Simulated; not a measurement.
## Single-point calculation of CoSi

The run: single-point calculation of CoSi (R-3m, 2 atoms in the cell). Method and program: DFT, PBE, plane waves, PAW.

The structure was built on a prototype by a generator; it need not be a known phase.

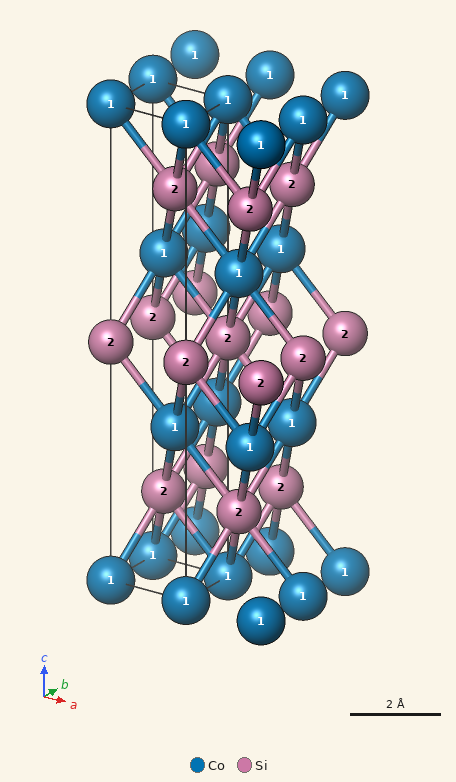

Fig. 1: The structure (ball-and-stick view of the cell 3 times as large as that of the calculation, set on its symmetry axes, repeated 2 × 2 × 1, seen slightly off an axis; atoms are numbered from 1 in the order of the input). Near neighbours in the crystal (not all of them lie inside the picture): Co has 6 Si at 2.38 Å; Si has 6 Co at 2.38 Å.

### Outcome

- outcome: refused by the program
- space group (tolerance 0.01 Å): R-3m (166)
- hardware: 1 thread of Intel Xeon (Granite Rapids), 192 GiB of memory available, shared host

### What went wrong

Settings chosen away from the usual ones: scf.algorithm set to direct_min; basis.xc_grid set to 1. The program refused the input: “memory limit exceeded: the `scf loop` phase needs 2.95 GiB against the run's memory maximum of 2.50 GiB; largest carriers: free-energy minimisation 2.20 GiB, unmodelled-tail allowance 0.28 GiB, wavefunctions 0.26 GiB, open shells' way back 0.07 GiB, open shells' solve in a pass 0.05 GiB …”

### The input
```yaml
crystal:
  lattice:
    - [1.3281914025, 0.7668316638, 3.6441893508]
    - [-1.3281914025, 0.7668316638, 3.6441893508]
    - [0.0, -1.5336633275, 3.6441893508]
  atoms:
    - { symbol: Co, position: [0.0, 0.0, 0.0], spin: 0.31 }
    - { symbol: Si, position: [0.5, 0.5, 0.5] }
basis:
  ecutwfc: 420
  xc_grid: 1
kpoints:
  mp_grid: { grid: [24, 24, 24] }
hamiltonian:
  xc: pbe
scf:
  occupations: { method: gaussian, width: 0.1 }
  algorithm: direct_min
output:
  forces: true
  eigenvalues: true
  stress: true
magnetization:
  spin_polarized: true
```

Launch command:
```bash
dft run input.yaml --threads 1 --pin off --max-ram 2560MiB --backend cpu --events-out ev --progress --plain --runs-dir out
```

### What the program printed
```
basis.fft_grid_basis auto: the FFT boxes are laid along the combinations [[1, 0, -1], [0, 1, -1], [0, 0, 1]] of the cell's own vectors, 2.656, 2.656 and 3.954 Å long. The dense box has 18×18×27 points. Along the cell's own vectors, as sized, it would have 27×27×27, 2.25 times as many. Of the 12 symmetry operations that the crystal satisfies within crystal.symmetry.tolerance (time reversal apart; of a slab, those that keep its plane) the dense box along the cell's own vectors carries 12, and the one as laid loses 8 of those. basis.fft_grid_basis: typed keeps the cell's own vectors: state it where this run's energies or levels are differenced outside the engine with another run's, or held beside a run that keeps those vectors.
Engine: dft, x86_64-unknown-linux-gnu
Pseudopotentials: kind: paw
Pseudopotential: Co, paw, valence charge 17, recommended cutoff 420 eV (normal), Co.paw
Pseudopotential: Si, paw, valence charge 4, recommended cutoff 420 eV (normal), Si.paw
Functional definition: PBE
  parameter kappa = 0.804
  parameter beta = 0.06672455060314922
  exchange = pbe_x(kappa = kappa, mu = beta*pi^2/3)
  correlation = pbe_c(beta = beta)
Error: memory limit exceeded: the `scf loop` phase needs 2.95 GiB against the run's memory maximum of 2.50 GiB; largest carriers: free-energy minimisation 2.20 GiB, unmodelled-tail allowance 0.28 GiB, wavefunctions 0.26 GiB, open shells' way back 0.07 GiB, open shells' solve in a pass 0.05 GiB; wavefunction blocks cannot be spilled: direct minimisation (scf.algorithm: direct_min) keeps further sets of wavefunction blocks in memory
with nothing else changed it takes a maximum of at least 2.96 GiB, with nothing to spare, and 3.25 GiB leaves up to a tenth: --max-ram 3.25GiB where that set the maximum, else more of the term that did, and with no share typed, where 3.25 GiB is over 0.88 of the host's memory or its container's limit, a share of 0.88 or more that holds the maximum too (--max-ram-frac F), where one does; The budget is ten elevenths of this run's memory maximum, which was set by `override`, `--max-ram`. Only more of that lifts it, as far as the next of its terms, where there is one: `probe`, the memory found free on the host or within its container's limit (plus what this process already holds); `hard-limit-fraction`, `--max-ram-frac`'s share of the host's memory or its container's limit, at most the whole. Or run on fewer --threads (every phase holds memory for each worker), or reduce the deck (k-points, bands, cutoff, basis.xc_grid; a resume cannot: its deck is fixed); --dry-run prints the memory plan (there is none under scf.eigensolver.kind: dense, nor of a phonons: deck that is refused for the q-mesh of its integrals; under relax.cell it leaves out what runs after the relaxation; the manual's page Python interface lists what else it leaves out, under The engine at run.memory_plan())
```

Timing: the run behind this (2 atoms in its input) lasted 1 s of wall time on one thread of Intel Xeon 6975P-C (Granite Rapids). The machine was shared, and the program was a development build.
